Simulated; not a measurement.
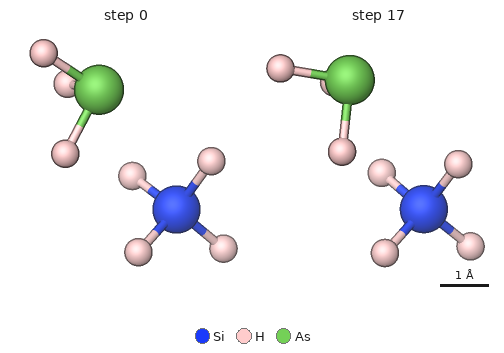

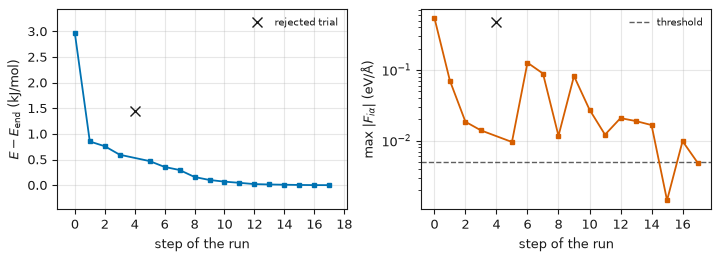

First and last geometry of a relaxation of SiAsH$_{7}$, with the history of the run. Style: ball-and-stick. Shown from a free direction.

Computed with RKS PBE0-D4/def2-TZVP. Settings: force threshold 0.005 eV/Å; at most 200 steps.

Question: What do the curves and the structures tell?

Answer: It converged. An H atom moves most after the best rigid fit: 0.52 Å. Largest moves by element: H 0.52 Å, As 0.22 Å, Si 0.11 Å. Near-neighbour distances that change, for instance: As–H 1.541 → 1.522 Å, H–Si 1.503 → 1.485 Å. Over 16 accepted moves (17 points after the start) the energy falls by 2.97 kJ/mol. The largest force component goes from 0.55 to 0.0048 eV/Å. The line search rejected the trial step at point 4 of the run, counted from 0. The forces were under the threshold at step 15 (counted from 0), but the run went on from there. The run took 24 s on 4 threads of Arm Neoverse V1 (shared host).

Limits of the set-up: the start holds two separate molecules, 3.3 Å apart at their closest, whose relative position is a soft coordinate.
